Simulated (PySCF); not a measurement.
## Run report: C$_{5}$H$_{9}$N, excited-state calculation

The run: excited-state calculation of C$_{5}$H$_{9}$N. Method and program: TDDFT CAM-B3LYP/def2-SVPD, vertical, IEF-PCM water (non-equilibrium linear response), core orbitals frozen in the response (PySCF 2.14.0).

The geometry comes from this level: PBE0-D3(BJ)/def2-SVP. It belongs to a series of runs on one base structure; here: solvent water.

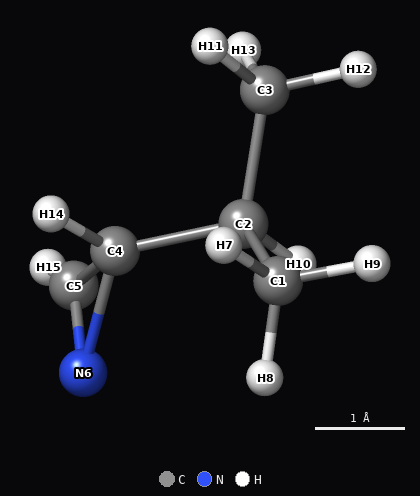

Fig. 1: The input geometry (ball-and-stick view, seen at a tilt; atoms are numbered from 1 in the order of the input).

**Input**
```
{"job": {"kind": "uv", "xc": "CAM-B3LYP", "basis": "def2-SVPD", "solvent": "water", "nstates": 6, "ntriplets": 0}, "charge": 0, "multiplicity": 1}
C     -0.879424     1.312255    -0.688763
C     -0.518738     0.135572     0.212009
C     -1.024126     0.332424     1.637661
C      0.977084    -0.089065     0.207343
C      1.593691    -1.394191     0.113412
N      1.612748    -0.786792    -0.982643
H     -0.406322     2.240562    -0.327429
H     -0.533638     1.138657    -1.718647
H     -1.967577     1.479940    -0.712619
H     -0.985766    -0.775010    -0.203434
H     -0.557424     1.217699     2.100974
H     -2.113947     0.486570     1.656022
H     -0.793241    -0.536885     2.272650
H      1.561370     0.749273     0.618966
H      1.912689    -2.355650     0.525173
```

The first line tells a small driver script what to run in PySCF; the rest is the geometry in Å.

Machine: 1 CPU thread, shared host.

Launch command:
```bash
OMP_NUM_THREADS=1 python <driver script> task.json out
```

**Output**
```
coarse grid: 12072 points
cycle   1  E = -250.2363033708  dE =  7.653e-01  |g| = 3.465e-01  |ddm| = 5.948e+00
cycle   2  E = -250.2345312723  dE =  1.772e-03  |g| = 4.061e-01  |ddm| = 1.150e+00
cycle   3  E = -250.2698168579  dE = -3.529e-02  |g| = 6.120e-02  |ddm| = 5.411e-01
cycle   4  E = -250.2704770364  dE = -6.602e-04  |g| = 3.221e-02  |ddm| = 1.449e-01
cycle   5  E = -250.2707240474  dE = -2.470e-04  |g| = 3.605e-03  |ddm| = 5.464e-02
cycle   6  E = -250.2707279586  dE = -3.911e-06  |g| = 1.526e-03  |ddm| = 1.427e-02
final grid: 115384 points
cycle   7  E = -250.3195104672  dE = -3.043e-05  |g| = 3.309e-03  |ddm| = 8.830e-02
cycle   8  E = -250.3195109894  dE = -5.222e-07  |g| = 3.103e-03  |ddm| = 1.423e-02
cycle   9  E = -250.3195134536  dE = -2.464e-06  |g| = 2.390e-04  |ddm| = 5.514e-03
cycle  10  E = -250.3195134670  dE = -1.344e-08  |g| = 1.223e-04  |ddm| = 8.318e-04
cycle  11  E = -250.3195134714  dE = -4.374e-09  |g| = 2.196e-05  |ddm| = 3.214e-04
cycle  12  E = -250.3195134716  dE = -1.571e-10  |g| = 1.300e-05  |ddm| = 6.606e-05
```

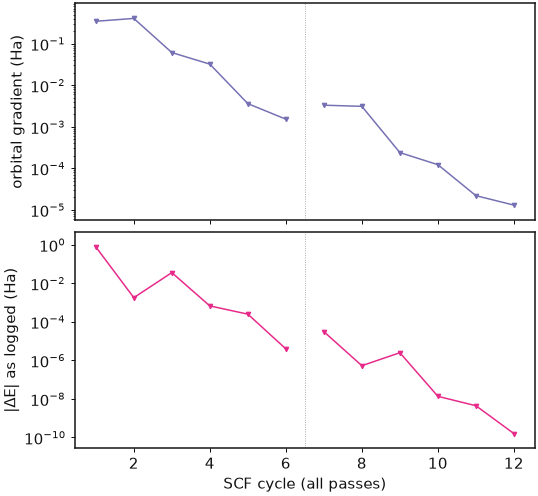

Fig. 2: Convergence of the self-consistent field: orbital gradient and size of the energy change against the SCF cycle. The dotted line marks the change from a coarse to the final integration grid. The first 6 cycles use a coarse grid, the final grid takes over at cycle 7, and the field converges after 12 cycles in all.

```
converged SCF energy = -250.3195134716

Static polarisability (au): isotropic 86.532, principal 76.689 86.869 96.038

Singlet excitations
state   eV       nm        f      main configurations
  1   5.1131    242.5   0.00042   H->L 0.97
  2   6.7724    183.1   0.03508   H-1->L 0.95
  3   7.5727    163.7   0.00082   H-4->L 0.51, H-2->L 0.18, H-6->L 0.16
  4   8.0944    153.2   0.00091   H->L+1 0.68, H->L+4 0.14, H->L+2 0.11
  5   8.3546    148.4   0.02614   H-2->L 0.40, H->L+2 0.34, H->L+3 0.08
  6   8.3791    148.0   0.02736   H-2->L 0.36, H->L+2 0.28, H->L+3 0.17
```

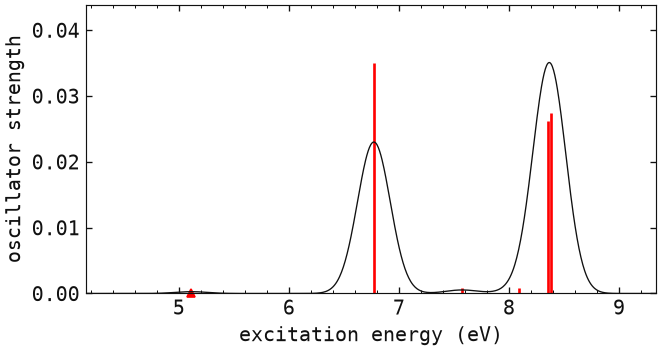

Fig. 3: Computed excitations as sticks (degenerate states added up, dark ones marked on the axis), with a Gaussian envelope of 0.35 eV full width at half maximum, scaled to the tallest. Of the 6 states the lowest lies at 5.11 eV (f = 0.000); the strongest line is at 6.77 eV, or 183 nm (f = 0.035).

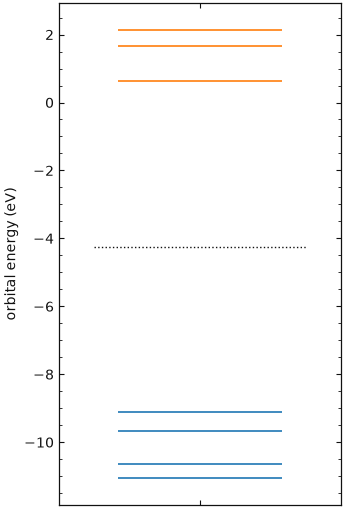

Fig. 4: Orbital energies near the frontier; the dotted line parts filled from empty levels, and levels within 0.02 eV of each other stand side by side. Highest filled −9.11 eV, lowest empty 0.63 eV, 9.74 eV apart.

**Results in brief**

| quantity | value |
| --- | --- |
| outcome | converged |
| total energy | −250.319513 hartree |
| HOMO | −9.11 eV |
| LUMO | 0.63 eV |
| dipole moment | 3.06 D |
| mean polarisability | 86.53 a.u. |
| lowest excitation | 5.11 eV |
| wall time | 21 s |
| peak memory | 0.94 GiB |

Hardware used: one thread of Intel Xeon 6975P-C. The machine was shared with other jobs.
